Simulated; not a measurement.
# Zn_Ga in GaN: formation energy and charge states

Zn on a Ga site (Zn_Ga) in GaN (F4̄3m), in a supercell of 54 atoms. The energies are HSE06 results of an electronic-structure code, at geometries from r²SCAN. Formation energies are given with chemical potentials of the pure elements. For Ga that is the Ga-rich limit. Other conditions shift all charge states alike, by an amount that depends on the compounds of Zn too. The solid line is the lowest formation energy, dotted lines continue each charge state, and the slope is the charge.

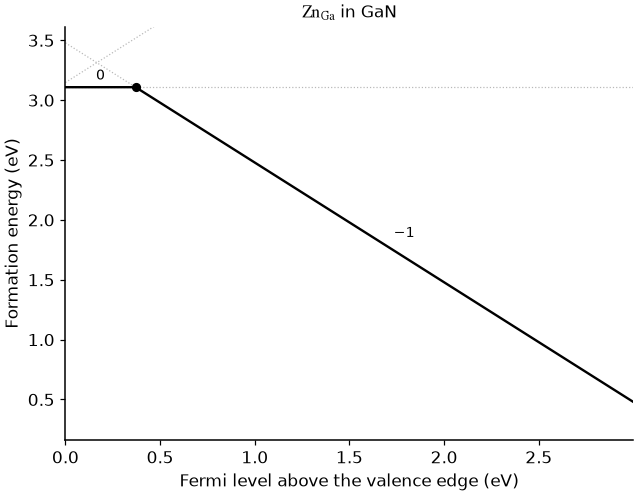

**Which charge state is the lowest with the Fermi level 2.4 eV above the valence edge, and what does the defect cost there?** −1, at 1.08 eV.

**Where is the level ε(0/−1)?** 0.37 eV above the valence edge, which is 2.63 eV below the conduction edge.

**Does it act as a donor or an acceptor when the Fermi level is in the middle of the gap?** As an acceptor: it is negatively charged.

Charge states from +1 to −1 were run. Charged states carry corrections for the periodic images and the potential's zero, of up to 0.27 eV. The gap is 3.00 eV in HSE06. The chemical potential of Zn is that of the pure element; where a compound with the host's elements holds it more firmly, the true limit is lower, which raises all these energies alike and leaves the levels alone.

Unless a measurement is named, the values are calculated.

Wall times in the study that this comes from, which may hold more runs than are used here, on shared hosts:

| run | level | formula | atoms | charge | k-mesh | cutoff | hardware | wall time |
| --- | --- | --- | --- | --- | --- | --- | --- | --- |
| SCF | HSE06 | ZnGa26N27 | 54 | -1 | 2×2×2 | 420 eV | 1 × NVIDIA GB200 (shared by up to 2 runs) with 32 threads of Arm Neoverse V2 | 16 s |
| SCF and fields at the nuclei | HSE06, spin-polarised | ZnGa26N27 | 54 | 0 | 2×2×2 | 420 eV | 1 × NVIDIA GB200 (shared by up to 2 runs) with 32 threads of Arm Neoverse V2 | 59 s |
| SCF | HSE06 | ZnGa26N27 | 54 | +1 | 2×2×2 | 420 eV | 1 × NVIDIA GB200 (shared by up to 2 runs) with 32 threads of Arm Neoverse V2 | 62 s |
| SCF and fields at the nuclei | HSE06, spin-polarised | ZnGa26N27 | 54 | +1 | 2×2×2 | 420 eV | 1 × NVIDIA GB200 (shared by up to 2 runs) with 32 threads of Arm Neoverse V2 | 31 s |
| SCF | HSE06 | GaN | 54 | 0 | 2×2×2 | 420 eV | 1 × NVIDIA GB200 (shared by up to 2 runs) with 32 threads of Arm Neoverse V2 | 7.9 s |
| SCF | HSE06 | GaN | 2 | 0 | 8×8×8 | 420 eV | 1 × NVIDIA GB200 (shared by up to 2 runs) with 32 threads of Arm Neoverse V2 | 3.7 s |
| place-levels (post-processing) | HSE06 | ZnGa26N27 | 54 | 0 | – | – | 32 threads of Arm Neoverse V2 | 0.24 s |

Each time is that of one step. Some steps read the files of earlier runs, which need not all be listed here.
